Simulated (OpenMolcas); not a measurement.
**Excited-state calculation of C2HF2 (part 1 of 2)**

C2HF2, multiplicity 2, computed with CASPT2/aug-cc-pVDZ (OpenMolcas 26.06).

Some settings of this run were made unusual or wrong on purpose. The geometry comes from this level: PBE0-D4/def2-TZVP.

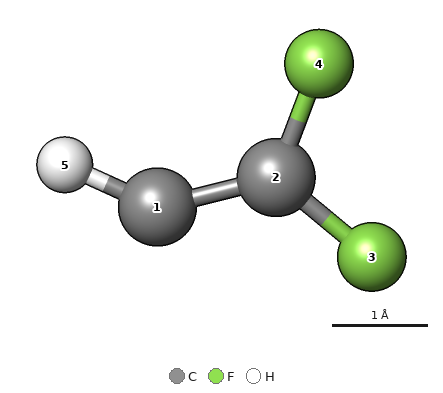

**Figure 1.** The input geometry (ball-and-stick view, seen at a tilt; atoms are numbered from 1 in the order of the input). Bond lengths as drawn: C–C 1.30 Å, C–F 1.31 to 1.32 Å and C–H 1.07 Å.

The input:
```
&GATEWAY
 Coord = struct.xyz
 Basis = aug-cc-pVDZ
 Group = NoSym
 RICD

&SEWARD

&RASSCF
 FileOrb = $CurrDir/step2.RasOrb
 Spin = 2
 Nactel = 7 0 0
 Inactive = 12
 Ras2 = 7
 CIRoot = 2 2 1
 OrbListing = Nothing
 OrbAppear = Compact
 Active=4

&CASPT2
 Multistate = all
```

File struct.xyz:
```
5

C     -0.028200     0.912700    -0.014900
C      0.163600    -0.366100     0.124600
F      1.043800    -0.911700     0.932500
F     -0.492600    -1.313200    -0.520300
H     -0.636600     1.604500    -0.563400
```

Machine: 1 thread of Intel Xeon @ 2.50GHz (Skylake/Cascade Lake), 176 GiB of memory available, shared host.

Command:
```bash
export MOLCAS_MEM=1860
pymolcas step10.input > step10.log
```

The program's output:
```
--- Start Module: gateway ---

                                              &GATEWAY

                       available to each process: 1.9 GB of memory, 1 thread

++    Symmetry information:
      ---------------------

                    Character Table for C1

                             E
                    a        1  x, y, xy, Rz, z, xz, Ry, yz, Rx, I
--

++    Basis set information:
      ----------------------

      Basis set label: C.AUG-CC-PVDZ.........

      Electronic valence basis set:
      ------------------
      Associated Effective Charge   6.000000 au
      Associated Actual Charge      6.000000 au
      Nuclear Model: Point charge

      Shell  nPrim  nBasis  Cartesian Spherical Contaminant
         s      10       4        X
         p       5       3        X
         d       2       2                 X

      Basis set label: F.AUG-CC-PVDZ.........

      Electronic valence basis set:
      ------------------
      Associated Effective Charge   9.000000 au
      Associated Actual Charge      9.000000 au
      Nuclear Model: Point charge

      Shell  nPrim  nBasis  Cartesian Spherical Contaminant
         s      10       4        X
         p       5       3        X
         d       2       2                 X

      Basis set label: H.AUG-CC-PVDZ.........

      Electronic valence basis set:
      ------------------
      Associated Effective Charge   1.000000 au
      Associated Actual Charge      1.000000 au
      Nuclear Model: Point charge

      Shell  nPrim  nBasis  Cartesian Spherical Contaminant
         s       5       3        X
         p       2       2        X
--

++    Molecular structure info:
      -------------------------

                    ************************************************
                    **** Cartesian Coordinates / bohr, angstrom ****
                    ************************************************

     Center  Label                x              y              z                     x              y              z
        1      C1              -0.053290       1.724753      -0.028157             -0.028200       0.912700      -0.014900
        2      C2               0.309159      -0.691829       0.235460              0.163600      -0.366100       0.124600
        3      F3               1.972496      -1.722863       1.762170              1.043800      -0.911700       0.932500
        4      F4              -0.930879      -2.481588      -0.983225             -0.492600      -1.313200      -0.520300
        5      H5              -1.203000       3.032066      -1.064672             -0.636600       1.604500      -0.563400

                    ***************************************
                    *    InterNuclear Distances / bohr    *
                    ***************************************

               1 C1            2 C2            3 F3            4 F4            5 H5
    1 C1       0.000000
    2 C2       2.457790        0.000000
    3 F3       4.381226        2.482048        0.000000
    4 F4       4.401775        2.495221        4.067240        0.000000
    5 H5       2.026144        4.224258        6.378413        5.520966        0.000000

                    *******************************************
                    *    InterNuclear Distances / angstrom    *
                    *******************************************

               1 C1            2 C2            3 F3            4 F4            5 H5
    1 C1       0.000000
    2 C2       1.300606        0.000000
    3 F3       2.318445        1.313443        0.000000
    4 F4       2.329319        1.320414        2.152291        0.000000
    5 H5       1.072189        2.235381        3.375311        2.921569        0.000000

                    **************************************
                    *    Valence Bond Angles / degree    *
                    **************************************
                          Atom centers                 Phi
                      2 C2       1 C1       5 H5       140.62
                      1 C1       2 C2       3 F3       124.98
                      1 C1       2 C2       4 F4       125.42
                      3 F3       2 C2       4 F4       109.60

           ***************************************************************
           *              Valence Dihedral Angles / degree               *
           ***************************************************************
                    Atom centers                       Phi1     Phi2     Theta
           3 F3       2 C2       1 C1       5 H5        124.98   140.62  -180.00
           4 F4       2 C2       1 C1       5 H5        125.42   140.62    -0.00
--

            Nuclear Potential Energy            109.97603990 au

--- Stop Module: gateway /rc=_RC_ALL_IS_WELL_ ---

--- Start Module: seward ---

                                              &SEWARD

                       available to each process: 1.9 GB of memory, 1 thread

               SEWARD will generate:
                  Multipole Moment integrals up to order  2
                  Kinetic Energy integrals
                  Nuclear Attraction integrals (point charge)
                  One-Electron Hamiltonian integrals
                  Velocity integrals
                  Orbital angular momentum around (  0.3436  -1.0226   0.2573 )
                  Velocity quadrupole around (  0.3436  -1.0226   0.2573 )
                  RI decomposed two-electron repulsion integrals stored Cholesky style
                   - acCD auxiliary basis
                   - CD Threshold:   1.00E-04

                   Integrals are discarded if absolute value <: 1.00E-14
                   Integral cutoff threshold is set to       <: 1.00E-16

            Nuclear Potential Energy            109.97603990 au

      Basis set specifications :
      Symmetry species         a
      Basis functions          101

--- Stop Module: seward /rc=_RC_ALL_IS_WELL_ ---
--- Module seward spent 1 second ---

--- Start Module: rasscf ---

                                              &RASSCF

                       available to each process: 1.9 GB of memory, 1 thread

      Header of the ONEINT file:
      --------------------------

      OrdInt status: non-squared

      Cartesian coordinates in angstrom:
      -----------------------------------------------------
      No.  Label        X            Y            Z
      -----------------------------------------------------
       1   C1        -0.02820000   0.91270000  -0.01490000
       2   C2         0.16360000  -0.36610000   0.12460000
       3   F3         1.04380000  -0.91170000   0.93250000
       4   F4        -0.49260000  -1.31320000  -0.52030000
       5   H5        -0.63660000   1.60450000  -0.56340000
      -----------------------------------------------------
      Nuclear repulsion energy =  109.97603990

++    Wave function specifications:
      -----------------------------

      Number of closed shell electrons          24
      Number of electrons in active shells       7
      Max number of holes in RAS1 space          0
      Max nr of electrons in RAS3 space          0
      Number of inactive orbitals               12
      Number of active orbitals                  7
      Number of secondary orbitals              82
      Spin quantum number                      0.5
      State symmetry                             1
--

++    Orbital specifications:
      -----------------------

      Symmetry species                           1
                                                 a
      Frozen orbitals                            0
      Inactive orbitals                         12
      Active orbitals                            7
      RAS1 orbitals                              0
      RAS2 orbitals                              7
      RAS3 orbitals                              0
      Secondary orbitals                        82
      Deleted orbitals                           0
      Number of basis functions                101
--

++    CI expansion specifications:
      ----------------------------

      Number of CSFs                           784
      Number of determinants                  1225
      Number of root(s) required                 2
      Root chosen for geometry opt.              2
      CI roots used                              1     2
      weights                                0.500 0.500
      highest root included in the CI            2
      max. size of the explicit Hamiltonian    200
--

++    Optimization specifications:
      ----------------------------

      RASSCF algorithm: LK RI/DF
      Maximum number of macro iterations       200
      Maximum number of SX iterations          100
      Threshold for RASSCF energy            1.000E-08
      Threshold for max MO rotation          1.000E-01
      Threshold for max BLB element          1.000E-04
      Level shift parameter                  5.000E-01
      Make Quasi-Newton update
--

      The MO-coefficients are taken from the file:
      step2.RasOrb
      Title: RASSCF average (pseudo-natural) orbitals

      Total molecular charge    0.00

      ************************************************************************************************************************
      *                                            Wave function control section                                             *
      ************************************************************************************************************************

                                         RASSCF iterations: Energy and convergence statistics
                                         ----------------------------------------------------

          iter iter root      energy       change     param      element    value   shift minimum  type update hh:mm:ss
 Nr of preliminary CI iterations:   4
        1   1    5    0  -275.14111998    0.00E+00   8.68E-05   15  61 1  3.00E-05   0.19   0.00    SX    NO    0:00:00
        2   1    4    0  -275.14111999   -1.60E-08* -3.09E-05   15  61 1  6.70E-06   0.19   0.00    SX    NO    0:00:00
        3   1    3    0  -275.14111999   -1.48E-09  -1.41E-05   15  44 1  2.04E-06   0.19   0.00    SX    NO    0:00:00
        4   5    4    0  -275.14112104   -1.05E-06*  6.80E-05   15  61 1 -2.01E-05   0.20   0.00    SX    NO    0:00:00
        5   1    4    0  -275.14112105   -8.63E-09  -4.05E-05    8  53 1 -8.70E-06   0.20   1.36    QN   YES    0:00:00
      Convergence after  5 iterations
        6   3    4    0  -275.14112105   -3.12E-09  -4.05E-05   15  61 1 -3.82E-06   0.20   1.36    QN   YES    0:00:00

      ************************************************************************************************************************
                                                      Wave function printout:
                       occupation of active orbitals, and spin coupling of open shells (u,d: Spin up or down)
      ************************************************************************************************************************

      Note: transformation to natural orbitals
      has been made, which may change the order of the CSFs.

      printout of CI-coefficients larger than  0.05 for root  1
      energy=    -275.189105
      conf/sym  1111111     Coeff  Weight
             1  222u000   0.96480 0.93085
             8  22udu00  -0.12312 0.01516
            80  220u200   0.16125 0.02600
           100  u2duud0   0.05448 0.00297
           110  202u020   0.05993 0.00359

      printout of CI-coefficients larger than  0.05 for root  2
      energy=    -275.093137
      conf/sym  1111111     Coeff  Weight
             2  22u2000   0.97786 0.95620
             5  2220u00  -0.07928 0.00629
            17  2202u00   0.10100 0.01020
           182  20u2020   0.06287 0.00395

      Natural orbitals and occupation numbers for root  1
      sym 1:   1.983722   1.978587   1.922510   1.000121   0.077619   0.021901   0.015540

      Natural orbitals and occupation numbers for root  2
      sym 1:   1.986196   1.981287   1.000455   1.973701   0.024943   0.019966   0.013452

      ************************************************************************************************************************
      *                                                    Final results                                                     *
      ************************************************************************************************************************

++    Final optimization conditions:
      ------------------------------

      Average CI energy                            -275.14112105
      RASSCF energy for state  2                   -275.09313667
      Super-CI energy                                -0.00000000
      RASSCF energy change                            0.00000000
      Max change in MO coefficients               1.489E-04
      Max non-diagonal density matrix element    -4.046E-05
      Maximum BLB matrix element                 -3.822E-06
      (orbital pair  15,  61 in symmetry   1)
      Norm of electronic gradient            7.071E-02
--

      Final state energy(ies):
      ------------------------

::    RASSCF root number  1 Total energy:   -275.18910543
::    RASSCF root number  2 Total energy:   -275.09313667
      Von Neumann Entropy (Root   1) =  0.88952

      Mulliken population analysis for root number:  1
      -----------------------------------------------

++    Molecular charges:
      ------------------

      Mulliken charges per centre
      ---------------------------

                C1      C2      F3      F4      H5
      Total    6.1798  4.4716  9.5277  9.5544  1.2666
```

The OpenMolcas run behind this (5 atoms in its input) took 15 s of wall time on one thread of Intel Xeon Platinum 8259CL (Skylake/Cascade Lake). The machine was shared with other jobs.
